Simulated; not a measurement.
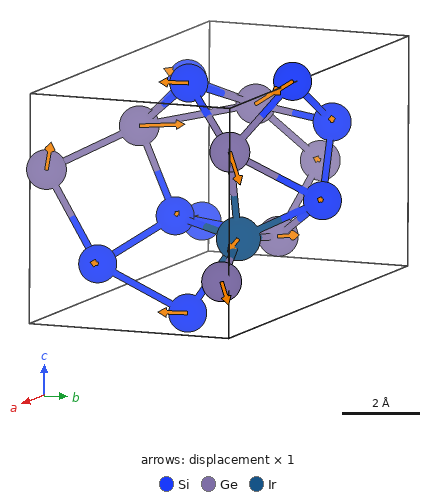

A relaxation of crystalline Si$_{8}$Ge$_{7}$Ir (a generated structure, set up in P1) (coarse preliminary run). The starting structure is drawn; orange arrows show the displacements (the part carried along by the change of the cell is left out), at their true length.

The picture is a ball-and-stick view of the cell of the calculation, seen from a free direction.

Case: elements placed on the bcc lattice at random, relaxed further on a centred mesh.

All numbers below come from DFT PBE, scalar-relativistic, plane waves, PAW. Settings: plane-wave cutoff 420 eV; k-point mesh 3 × 3 × 4; occupations gaussian; smearing width 0.1 eV; no spin polarisation; cell and atoms relaxed; force threshold 0.04 eV/Å; at most 25 steps.

**Atoms of which element are displaced furthest, and by how much?**

Germanium: up to 1.22 Å, against 0.81 Å for silicon.

**What did the optimiser do to the structure, and how much energy did it gain?**

Over 18 accepted moves (23 points after the start) the energy falls by 1.654 eV per cell of the calculation. The largest force component goes from 0.35 to 0.036 eV/Å. Pressure: 0.70 GPa at the start and −0.08 GPa at the end. The line search rejected the trial steps at points 14, 17, 19 of the run. At 2 points the geometry stayed and the basis and grid were re-selected for the new cell (energy shift of 41.4 meV per cell of the calculation at most each time). A Ge atom moves most relative to the cell: 1.22 Å along [−1 1 0]. By element the largest moves are Ge 1.22 Å, Si 0.81 Å, Ir 0.48 Å. The drawn cell changes as follows: a 6.955 → 6.110 Å (−12.2 %), b 7.367 → 7.645 Å (+3.8 %), c 6.017 → 6.556 Å (+8.9 %), α 89.6° → 88.7°, β 102.7° → 90.9°, γ 88.4° → 85.3°; the volume changes by +1.5 %. Near-neighbour distances that change, for instance: Ge–Si 4.684 → 2.534 Å, Ge–Ge 2.797 → 4.543 Å, Ge–Si 2.760 → 4.192 Å, Ge–Si 2.507 → 3.931 Å. New bonds form, among them: Ge–Ge (3.55 → 2.62 Å). Bonds break, among them: Ge–Ge (2.80 → 4.54 Å). Among the angles between lasting bonds that change: Si–Si–Ge 66.4° → 124.0°, Ge–Ge–Ir 97.0° → 150.6°, Si–Si–Ge 71.2° → 112.7°. The space group stays P1 (No. 1). The run took 5.8 min on 4 threads of Intel(R) Xeon(R) Platinum 8488C (Sapphire Rapids) (shared host), peak memory 1.2 GiB.
